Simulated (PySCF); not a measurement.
**C6H10: spin–spin coupling calculation**

- system: C6H10
- method: OPBE/6-31++G** indirect spin-spin coupling, non-relativistic, gas phase (PySCF 2.14.0)

Some settings of this run were made unusual or wrong on purpose. The geometry comes from this level: GFN2-xTB, altered. Figures and captions count atoms from 1; the log counts them from 0 in places.

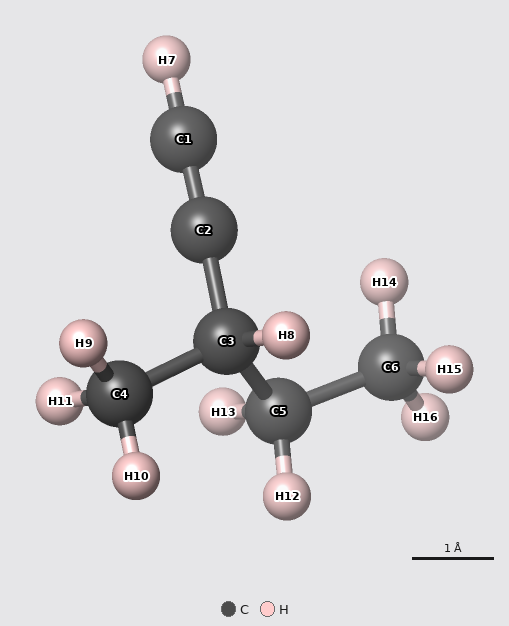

**Figure 1.** The structure as given in the input (ball-and-stick view, seen at a tilt; atoms are numbered from 1 in the order of the input). Bond lengths as drawn: C–C 1.23 to 1.58 Å and C–H 1.08 to 1.13 Å.

**What the run reported**

| quantity | value |
| --- | --- |
| outcome | converged |
| total energy | −234.501974 hartree |
| HOMO | −6.30 eV |
| LUMO | −0.62 eV |
| dipole moment | 0.81 D |
| hardware | 1 CPU thread, shared host |
| wall time | 38 s |
| peak memory | 0.52 GiB |

Some settings of this run were drawn to be unusual or wrong. It converged; results that depend on the unusual settings are not reference values.

**The input**
```
{"job": {"kind": "j", "xc": "OPBE", "basis": "6-31++G**", "scf": {"max_cycle": 90}}, "charge": 0, "multiplicity": 1}
C      0.942125     2.366301     0.673615
C      0.722157     1.286642     0.121383
C      0.472027    -0.041862    -0.520046
C      1.773548    -0.928526    -0.428071
C     -0.757439    -0.758502     0.170989
C     -2.096324     0.032338    -0.041121
H      1.129505     3.318817     1.147911
H      0.223373     0.135313    -1.608604
H      2.638461    -0.407315    -0.913791
H      1.611115    -1.911039    -0.942560
H      2.034894    -1.123831     0.644238
H     -0.859196    -1.794437    -0.257319
H     -0.550369    -0.858104     1.272679
H     -2.003829     1.069898     0.371531
H     -2.344251     0.107614    -1.132023
H     -2.943625    -0.484094     0.478892
```

The first line tells a small driver script what to run in PySCF; the rest is the geometry in Å.

Command:
```bash
OMP_NUM_THREADS=1 python <driver script> task.json out
```

**Log**
```
final grid: 120968 points
cycle   1  E = -234.4224286359  dE =  3.394e-02  |g| = 5.124e-01  |ddm| = 1.720e+01
cycle   2  E = -234.3588416583  dE =  6.359e-02  |g| = 6.885e-01  |ddm| = 2.331e+01
cycle   3  E = -234.4998914142  dE = -1.410e-01  |g| = 8.950e-02  |ddm| = 1.780e+01
cycle   4  E = -234.4999044583  dE = -1.304e-05  |g| = 8.780e-02  |ddm| = 4.445e-01
cycle   5  E = -234.5019204080  dE = -2.016e-03  |g| = 1.392e-02  |ddm| = 1.988e-01
cycle   6  E = -234.5019681998  dE = -4.779e-05  |g| = 4.449e-03  |ddm| = 1.503e-01
cycle   7  E = -234.5019736189  dE = -5.419e-06  |g| = 8.242e-04  |ddm| = 5.757e-02
cycle   8  E = -234.5019737983  dE = -1.794e-07  |g| = 2.418e-04  |ddm| = 3.760e-02
cycle   9  E = -234.5019738128  dE = -1.443e-08  |g| = 8.566e-05  |ddm| = 2.617e-03
cycle  10  E = -234.5019738148  dE = -2.080e-09  |g| = 1.473e-05  |ddm| = 3.194e-03
cycle  11  E = -234.5019738149  dE = -6.071e-11  |g| = 3.879e-06  |ddm| = 4.979e-04
converged SCF energy = -234.5019738149

Indirect spin-spin couplings (Hz)
  i      j    bonds     total        FC       PSO       DSO        SD
  0 C    1 C    1    170.961   166.274     4.590     0.097         -
  0 C    2 C    2      4.291     4.567    -0.163    -0.112         -
  0 C    3 C    3      3.244     3.324    -0.023    -0.057         -
  0 C    4 C    3      2.872     2.937    -0.014    -0.052         -
  0 C    6 H    1    240.849   241.140    -0.748     0.457         -
  0 C    7 H    3      5.096     4.989     0.484    -0.378         -
  0 C    8 H    4     -0.260    -0.169     0.030    -0.121         -
  0 C    9 H    4      1.608     1.681     0.292    -0.365         -
  0 C   10 H    4     -0.324    -0.237     0.040    -0.126         -
  0 C   11 H    4      1.707     1.771     0.305    -0.370         -
  0 C   12 H    4     -0.304    -0.212     0.007    -0.100         -
  1 C    2 C    1     67.929    69.137    -1.455     0.246         -
  1 C    3 C    2     -3.848    -3.814    -0.064     0.030         -
  1 C    4 C    2     -3.889    -3.861    -0.071     0.043         -
  1 C    5 C    3      0.941     0.928    -0.017     0.030         -
  1 C    6 H    2     32.940    30.106     3.914    -1.080         -
  1 C    7 H    2    -11.181   -11.080    -0.110     0.009         -
  1 C    8 H    3      1.854     1.774    -0.035     0.115         -
  1 C    9 H    3      9.733     9.829     0.264    -0.360         -
  1 C   10 H    3      1.915     1.845    -0.026     0.096         -
  1 C   11 H    3      8.879     8.973     0.258    -0.351         -
  1 C   12 H    3      2.486     2.372    -0.041     0.155         -
  1 C   15 H    4     -0.435    -0.389     0.169    -0.215         -
  2 C    3 C    1     40.318    40.302    -0.178     0.194         -
  2 C    4 C    1     40.899    41.034    -0.356     0.221         -
  2 C    5 C    2     -0.709    -0.603    -0.126     0.020         -
  2 C    6 H    3      4.835     4.966     0.283    -0.414         -
  2 C    7 H    1    156.548   155.098     0.498     0.952         -
  2 C    8 H    2     -3.668    -3.709     0.130    -0.089         -
  2 C    9 H    2     -3.257    -3.329     0.148    -0.076         -
  2 C   10 H    2     -4.617    -4.671     0.125    -0.071         -
  2 C   11 H    2     -3.088    -3.153     0.081    -0.016         -
  2 C   12 H    2     -4.154    -4.196     0.056    -0.015         -
  2 C   13 H    3      1.793     1.761    -0.033     0.065         -
  2 C   14 H    3      1.746     1.713    -0.035     0.068         -
  2 C   15 H    3      9.481     9.601     0.227    -0.346         -
  3 C    4 C    2      0.346     0.457    -0.125     0.014         -
  3 C    5 C    3      3.804     3.850     0.013    -0.058         -
  3 C    6 H    4     -2.328    -2.208     0.134    -0.254         -
  3 C    7 H    2     -4.560    -4.582     0.144    -0.123         -
  3 C    8 H    1    136.487   135.083     0.842     0.562         -
  3 C    9 H    1    134.228   132.762     0.897     0.570         -
  3 C   10 H    1    138.159   136.763     0.810     0.586         -
  3 C   11 H    3      1.916     1.865    -0.013     0.063         -
  3 C   12 H    3      1.099     1.080     0.011     0.008         -
  3 C   13 H    4     -0.407    -0.337     0.162    -0.232         -
  3 C   14 H    4     -0.359    -0.307     0.140    -0.191         -
  3 C   15 H    4      0.495     0.561     0.191    -0.257         -
  4 C    5 C    1     38.359    38.462    -0.269     0.166         -
  4 C    6 H    4     -2.059    -1.943     0.128    -0.245         -
  4 C    7 H    2     -4.467    -4.525     0.105    -0.047         -
  4 C    8 H    3      8.237     8.365     0.246    -0.373         -
  4 C    9 H    3      1.299     1.262    -0.005     0.041         -
  4 C   10 H    3      1.806     1.768    -0.015     0.052         -
  4 C   11 H    1    141.025   139.578     0.678     0.769         -
  4 C   12 H    1    142.405   141.020     0.601     0.784         -
  4 C   13 H    2     -4.616    -4.648     0.157    -0.125         -
  4 C   14 H    2     -4.228    -4.221     0.142    -0.149         -
  4 C   15 H    2     -2.732    -2.750     0.183    -0.165         -
  5 C    7 H    3      1.940     1.873     0.003     0.064         -
  5 C    8 H    4      1.141     1.217     0.197    -0.273         -
  5 C    9 H    4     -0.226    -0.173     0.135    -0.188         -
  5 C   10 H    4     -0.318    -0.260     0.157    -0.215         -
  5 C   11 H    2     -4.017    -3.994     0.152    -0.175         -
  5 C   12 H    2     -4.063    -4.068     0.167    -0.162         -
  5 C   13 H    1    136.225   134.790     0.856     0.579         -
  5 C   14 H    1    133.218   131.670     0.983     0.565         -
  5 C   15 H    1    132.669   131.125     1.009     0.534         -
  6 H    7 H    4     -3.913    -3.424     0.901    -1.391         -
  6 H    8 H    5     -0.159     0.157     0.399    -0.715         -
  6 H    9 H    5     -0.719    -0.298     0.799    -1.220         -
  6 H   11 H    5     -0.552    -0.126     0.817    -1.243         -
  6 H   14 H    6     -0.316    -0.021     0.480    -0.775         -
  6 H   15 H    6     -0.297    -0.012     0.512    -0.798         -
  7 H    8 H    3      2.460     2.512     0.264    -0.316         -
  7 H    9 H    3      2.849     2.877     0.246    -0.275         -
  7 H   10 H    3     10.252    11.038     1.713    -2.499         -
  7 H   11 H    3      2.046     2.079     0.293    -0.326         -
  7 H   12 H    3      9.133     9.909     1.677    -2.452         -
  7 H   13 H    4     -0.278    -0.210     0.175    -0.242         -
  7 H   15 H    4     -0.809    -0.409     0.934    -1.334         -
  8 H    9 H    2    -16.413   -15.889     1.898    -2.421         -
  8 H   10 H    2    -16.805   -16.322     1.849    -2.332         -
  8 H   11 H    4     -0.586    -0.180     0.947    -1.353         -
  8 H   12 H    4     -0.885    -0.477     0.952    -1.359         -
  8 H   13 H    5     -0.402    -0.132     0.662    -0.932         -
  8 H   14 H    5     -0.349    -0.126     0.585    -0.809         -
  9 H   10 H    2    -15.962   -15.459     1.846    -2.349         -
  9 H   12 H    4     -0.341    -0.175     0.402    -0.567         -
  9 H   13 H    5     -0.252     0.056     0.747    -1.054         -
  9 H   15 H    5     -0.259    -0.047     0.553    -0.765         -
 10 H   11 H    4     -0.265    -0.196     0.185    -0.255         -
 10 H   13 H    5     -0.192     0.012     0.492    -0.696         -
 10 H   14 H    5     -0.219     0.083     0.751    -1.053         -
 10 H   15 H    5     -0.319    -0.104     0.572    -0.787         -
 11 H   12 H    2    -15.731   -15.395     1.561    -1.896         -
 11 H   13 H    3     11.134    11.973     1.693    -2.532         -
 11 H   14 H    3      2.974     3.086     0.297    -0.408         -
 11 H   15 H    3      2.086     2.231     0.328    -0.473         -
 12 H   13 H    3      2.621     2.715     0.277    -0.371         -
 12 H   14 H    3     11.036    11.871     1.705    -2.541         -
 12 H   15 H    3      2.571     2.672     0.260    -0.361         -
 13 H   14 H    2    -16.237   -15.755     1.810    -2.291         -
 13 H   15 H    2    -16.925   -16.406     1.895    -2.414         -
 14 H   15 H    2    -16.573   -16.046     1.930    -2.457         -
```

Hardware: one thread of Arm Neoverse N1. The machine was shared with other jobs.
